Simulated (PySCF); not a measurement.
```xyz
17
charge 0, multiplicity 1
C    -2.6489   -0.7989   -0.1669
Ga   -0.7509   -0.9170   -0.8268
S     0.5573    0.0192    1.1525
C    -0.1787    1.6768    1.0199
C     2.0093    0.2718    0.1887
C     2.6851   -0.7332   -0.3457
F     3.8257   -0.5100   -1.0052
H    -2.9574    0.2229    0.0840
H    -2.7940   -1.4151    0.7283
H    -3.3593   -1.1641   -0.9151
H    -0.0027   -2.2804   -0.9392
H    -0.1792    0.1622   -1.8164
H     0.5427    2.4118    1.3641
H    -0.4742    1.8683   -0.0125
H    -1.0504    1.6850    1.6682
H     2.3499    1.2930    0.1129
H     2.4187   -1.7802   -0.3007
```

What structure does this define?

It has 17 atoms: 4 carbon, 10 hydrogen, 1 fluorine, 1 gallium and 1 sulfur (C4H10FGaS). As SMILES it reads `[CH3][GaH2-][S@+](C)/C=C/F`. Among its groups: alkene, C–F bond. This geometry has C1 symmetry. Coordination, clear cases only: 2 C tetrahedral; 1 S trigonal pyramidal; 2 C trigonal planar.

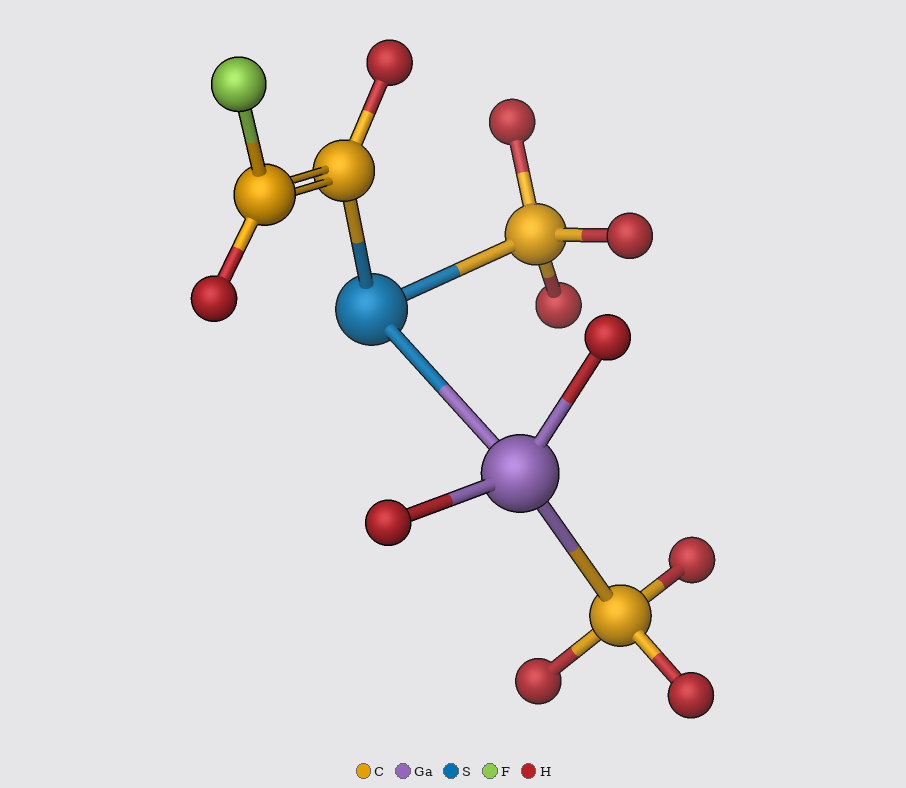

(Drawn from a calculation with PySCF.)

Run time: the TDDFT CAM-B3LYP/def2-SVPD run behind this (17 atoms in its input) took 2.7 min (wall time) on one thread of Intel Xeon at 2.5 GHz, with a peak memory of 1.2 GiB. The host was shared with other jobs, which can slow a run.
